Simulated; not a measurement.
Geometry relaxation, with input and output: SiH4O

System: SiH4O, SMILES O[SiH3].
Method: HF/3-21G, RHF.

The geometry comes from this level: PBE0-D4/def2-TZVP. Figures and captions count atoms from 1; the log counts them from 0 in places.

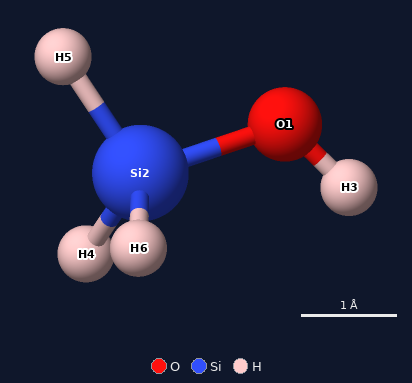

**Figure 1.** The structure as given in the input (ball-and-stick view, seen at a tilt; atoms are numbered from 1 in the order of the input). Bond lengths as drawn: H–O 0.96 Å, H–Si 1.48 to 1.49 Å and O–Si 1.65 Å.

**The input**
```yaml
crystal:
  periodic: [false, false, false]
  atoms:
    - {symbol: O, position_ang: [0.636700, -1.030300, 0.419000]}
    - {symbol: Si, position_ang: [-0.035700, 0.346500, -0.187000]}
    - {symbol: H, position_ang: [0.069100, -1.629200, 0.904700]}
    - {symbol: H, position_ang: [-1.128300, 0.045700, -1.152800]}
    - {symbol: H, position_ang: [1.060500, 1.064900, -0.875600]}
    - {symbol: H, position_ang: [-0.602300, 1.202400, 0.891700]}
basis:
  gaussian: {orbitals: 3-21G.json}
output: {orbitals: {seedname: orbitals}}
relax: {f_tol: 0.002}
hamiltonian: {xc: hf}
```

Command:
```bash
dft run input.yaml --threads 1 --pin off --max-ram 3480MiB --events-out events.jsonl --progress --plain --runs-dir runs
```

**Log**
```
The last accepted step is kept in runs//last_step.txt (removed where the run ends without a failure and the disk answers)
Functional definition: HF
  name "HF"
  exchange = exact_x
  correlation = 0
328 factors; integrals over basis functions are off by at most 2.5e-4 eV
mean field evaluation 1: about -9908.2154 eV, gradient 2.9e1 eV
mean field evaluation 2: about -9908.2184 eV, gradient 2.9e1 eV
mean field evaluation 4: about -9909.7878 eV, gradient 1.4e0 eV
mean field evaluation 8: about -9909.7956 eV, gradient 2.7e-5 eV
mean field -9909.79559428 eV, -364.1782709890 hartree, gradient 2.8e-5 eV, S^2 0.000000; 0 other end points of the search recorded, 0 dependent functions left out
the calculation of the forces begins
reference -9909.79559428 eV, -364.1782709890 hartree; 13, 13 occupied and 17, 17 virtual orbitals, 328 factors
relax step   1: F+E_penalty+E_count = -9909.79559428 eV  Δ(F+E_penalty+E_count) = +0.000e0 eV  max|allowed force component| = 1.270e0 eV/Å  Δτ_max = 0.0000 Å  (26 SCF iters, accepted)
these checks for a lower state are left out or cut short: starts, cluster_reference, orbital_swaps, neighbouring_geometries, increment
328 factors; integrals over basis functions are off by at most 2.5e-4 eV
mean field -9909.84122436 eV, -364.1799478637 hartree, gradient 2.7e-5 eV, S^2 0.000000; 0 other end points of the search recorded, 0 dependent functions left out
the calculation of the forces begins
reference -9909.84122436 eV, -364.1799478637 hartree; 13, 13 occupied and 17, 17 virtual orbitals, 328 factors
relax step   2: F+E_penalty+E_count = -9909.84122436 eV  Δ(F+E_penalty+E_count) = -4.563e-2 eV  max|allowed force component| = 5.589e-1 eV/Å  Δτ_max = 0.0521 Å  (20 SCF iters, accepted)
these checks for a lower state are left out or cut short: starts, cluster_reference, orbital_swaps, neighbouring_geometries, increment
328 factors; integrals over basis functions are off by at most 2.6e-4 eV
mean field evaluation 16: about -9909.8500 eV, gradient 5.8e-3 eV
mean field -9909.85413120 eV, -364.1804221812 hartree, gradient 3.5e-5 eV, S^2 0.000000; 0 other end points of the search recorded, 0 dependent functions left out
the calculation of the forces begins
reference -9909.85413120 eV, -364.1804221812 hartree; 13, 13 occupied and 17, 17 virtual orbitals, 328 factors
relax step   3: F+E_penalty+E_count = -9909.85413120 eV  Δ(F+E_penalty+E_count) = -1.291e-2 eV  max|allowed force component| = 2.842e-1 eV/Å  Δτ_max = 0.0367 Å  (20 SCF iters, accepted)
these checks for a lower state are left out or cut short: starts, cluster_reference, orbital_swaps, neighbouring_geometries, increment
328 factors; integrals over basis functions are off by at most 2.5e-4 eV
mean field -9909.85842646 eV, -364.1805800292 hartree, gradient 2.4e-5 eV, S^2 0.000000; 0 other end points of the search recorded, 0 dependent functions left out
the calculation of the forces begins
reference -9909.85842646 eV, -364.1805800292 hartree; 13, 13 occupied and 17, 17 virtual orbitals, 328 factors
relax step   4: F+E_penalty+E_count = -9909.85842646 eV  Δ(F+E_penalty+E_count) = -4.295e-3 eV  max|allowed force component| = 1.408e-1 eV/Å  Δτ_max = 0.0273 Å  (21 SCF iters, accepted)
these checks for a lower state are left out or cut short: starts, cluster_reference, orbital_swaps, neighbouring_geometries, increment
328 factors; integrals over basis functions are off by at most 2.5e-4 eV
mean field -9909.85884482 eV, -364.1805954035 hartree, gradient 2.7e-5 eV, S^2 0.000000; 0 other end points of the search recorded, 0 dependent functions left out
the calculation of the forces begins
reference -9909.85884482 eV, -364.1805954035 hartree; 13, 13 occupied and 17, 17 virtual orbitals, 328 factors
relax step   5: F+E_penalty+E_count = -9909.85884482 eV  Δ(F+E_penalty+E_count) = -4.184e-4 eV  max|allowed force component| = 5.283e-2 eV/Å  Δτ_max = 0.0087 Å  (21 SCF iters, accepted)
these checks for a lower state are left out or cut short: starts, cluster_reference, orbital_swaps, neighbouring_geometries, increment
328 factors; integrals over basis functions are off by at most 2.5e-4 eV
mean field evaluation 32: about -9909.8589 eV, gradient 3.0e-2 eV
mean field -9909.85887607 eV, -364.1805965521 hartree, gradient 2.6e-5 eV, S^2 0.000000; 0 other end points of the search recorded, 0 dependent functions left out
the calculation of the forces begins
reference -9909.85887607 eV, -364.1805965521 hartree; 13, 13 occupied and 17, 17 virtual orbitals, 328 factors
relax step   6: F+E_penalty+E_count = -9909.85887607 eV  Δ(F+E_penalty+E_count) = -3.126e-5 eV  max|allowed force component| = 1.792e-3 eV/Å  Δτ_max = 0.0008 Å  (21 SCF iters, accepted)
```

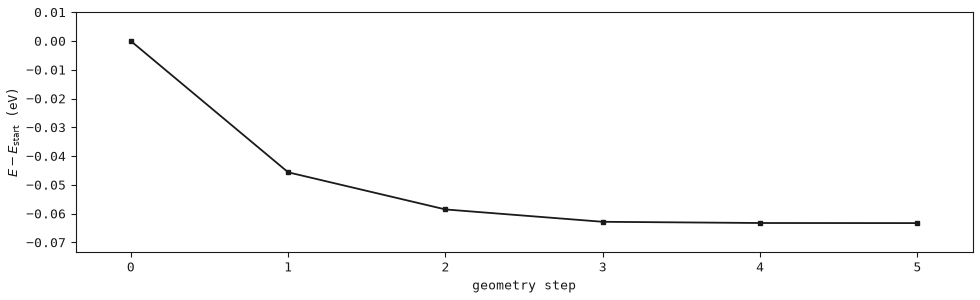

**Figure 2.** Progress of the relaxation, step by step (the first geometry is step 0 here and step 1 in the log).

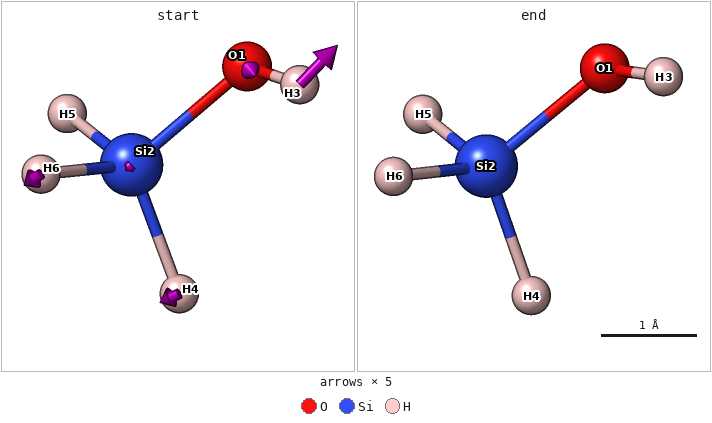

**Figure 3.** Before (left) and after (right) the relaxation, at one scale (ball-and-stick view, seen at a tilt). The pink arrows give the displacements, magnified 5 times. The atom that moves furthest after the best rigid fit is H3 (0.12 Å). Largest moves by element: H 0.12 Å, O 0.04 Å, Si 0.02 Å. Among the contacts that change: O1–Si2 1.648 → 1.675 Å. Among the angles that change: Si2–O1–H3 117.9° → 126.9°. The energy falls by 0.063 eV in 5 geometry steps. Largest force component: 1.3 eV/Å at the start, 0.0018 eV/Å at the end. (Atoms are counted from 1 in the order of the input.)

```
328 factors; integrals over basis functions are off by at most 2.5e-4 eV
mean field -9909.85887607 eV, -364.1805965521 hartree, gradient 2.6e-5 eV, S^2 0.000000; 1 other end points of the search recorded, 0 dependent functions left out
the calculation of the forces begins
reference -9909.85887607 eV, -364.1805965521 hartree; 13, 13 occupied and 17, 17 virtual orbitals, 328 factors
Total energy: -9909.85887607 eV, -364.1805965521 hartree
Atom 0 at     0.600470    -1.048413     0.438838 Å, force     0.000066     0.000739    -0.000429 eV/Å
Atom 1 at    -0.045551     0.361631    -0.192959 Å, force     0.001792     0.001350    -0.001220 eV/Å
Atom 2 at     0.134364    -1.721407     0.939721 Å, force    -0.000964    -0.001149     0.000890 eV/Å
Atom 3 at    -1.133503     0.092143    -1.172305 Å, force    -0.000294    -0.000464     0.000698 eV/Å
Atom 4 at     1.053682     1.071329    -0.877479 Å, force    -0.000170     0.000276    -0.000116 eV/Å
Atom 5 at    -0.609463     1.244716     0.864184 Å, force    -0.000430    -0.000751     0.000177 eV/Å
Dipole moment:    -0.319225    -0.077665     0.126123 e Å
```

**Trajectory as extended XYZ (Å, eV, eV/Å), 6 frames, from step=1 to step=6**
```
6
Properties=species:S:1:pos:R:3:forces:R:3 step=1 energy=-9909.79559
O     0.6367   -1.0303    0.4190    0.1395  -0.8986   0.4730
Si   -0.0357    0.3465   -0.1870   -0.1481   1.2696  -0.6802
H     0.0691   -1.6292    0.9047    0.1895  -0.5676   0.2723
H    -1.1283    0.0457   -1.1528   -0.0146   0.0715  -0.0086
H     1.0605    1.0649   -0.8756   -0.1418   0.0769  -0.0068
H    -0.6023    1.2024    0.8917   -0.0244   0.0482  -0.0498
6
Properties=species:S:1:pos:R:3:forces:R:3 step=2 energy=-9909.84122
O     0.6310   -1.0537    0.4338   -0.1677  -0.2866   0.2055
Si   -0.0286    0.3478   -0.1896   -0.1356   0.5589  -0.2809
H     0.0834   -1.6743    0.9265    0.2408  -0.1735   0.0360
H    -1.1266    0.0721   -1.1572    0.0214  -0.0312  -0.0087
H     1.0454    1.0882   -0.8848    0.0122  -0.0534   0.0269
H    -0.6046    1.2199    0.8713    0.0290  -0.0142   0.0211
6
Properties=species:S:1:pos:R:3:forces:R:3 step=3 energy=-9909.85413
O     0.6194   -1.0552    0.4376   -0.2842   0.0353   0.0535
Si   -0.0400    0.3597   -0.1934    0.0711  -0.0747   0.0238
H     0.1052   -1.7020    0.9365    0.1953   0.0616  -0.0853
H    -1.1283    0.0789   -1.1702    0.0037   0.0098   0.0211
H     1.0464    1.0839   -0.8827    0.0205  -0.0193   0.0057
H    -0.6028    1.2347    0.8722   -0.0065  -0.0127  -0.0187
6
Properties=species:S:1:pos:R:3:forces:R:3 step=4 energy=-9909.85843
O     0.6054   -1.0508    0.4389   -0.0200   0.1408  -0.0746
Si   -0.0458    0.3609   -0.1925    0.0668  -0.0416   0.0064
H     0.1288   -1.7157    0.9380   -0.0277  -0.0910   0.0586
H    -1.1323    0.0897   -1.1724   -0.0100  -0.0037   0.0040
H     1.0518    1.0727   -0.8777    0.0006  -0.0013   0.0005
H    -0.6078    1.2432    0.8658   -0.0098  -0.0032   0.0050
6
Properties=species:S:1:pos:R:3:forces:R:3 step=5 energy=-9909.85885
O     0.6001   -1.0480    0.4387   -0.0123  -0.0528   0.0331
Si   -0.0452    0.3617   -0.1931   -0.0100   0.0159  -0.0064
H     0.1343   -1.7221    0.9401    0.0226   0.0376  -0.0271
H    -1.1335    0.0922   -1.1720    0.0006   0.0002  -0.0012
H     1.0539    1.0717   -0.8778   -0.0018  -0.0019   0.0016
H    -0.6096    1.2445    0.8640    0.0009   0.0010   0.0001
6
Properties=species:S:1:pos:R:3:forces:R:3 step=6 energy=-9909.85888
O     0.6005   -1.0484    0.4388    0.0001   0.0007  -0.0004
Si   -0.0456    0.3616   -0.1930    0.0018   0.0014  -0.0012
H     0.1344   -1.7214    0.9397   -0.0010  -0.0011   0.0009
H    -1.1335    0.0921   -1.1723   -0.0003  -0.0005   0.0007
H     1.0537    1.0713   -0.8775   -0.0002   0.0003  -0.0001
H    -0.6095    1.2447    0.8642   -0.0004  -0.0008   0.0002
```

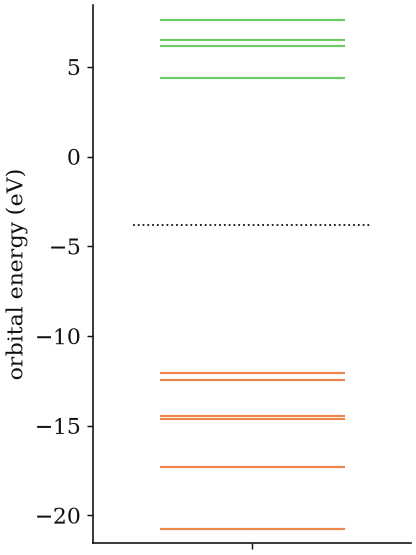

**Figure 4.** Orbital energies near the frontier; the dotted line parts filled from empty levels, and levels within 0.02 eV of each other stand side by side. Highest filled −12.05 eV, lowest empty 4.40 eV, 16.45 eV apart.

**Summary**

- outcome: converged
- total energy: −364.180597 hartree
- basis functions: 30
- largest force: 0.003 eV/Å
- SCF solution under orbital rotations: stable
- HOMO: −12.05 eV
- LUMO: 4.40 eV
- dipole moment: 1.69 D
- hardware: 1 thread of Arm Neoverse V2, 24 GiB of memory available, shared host
- wall time: 1.3 s
- peak memory: 0.085 GiB
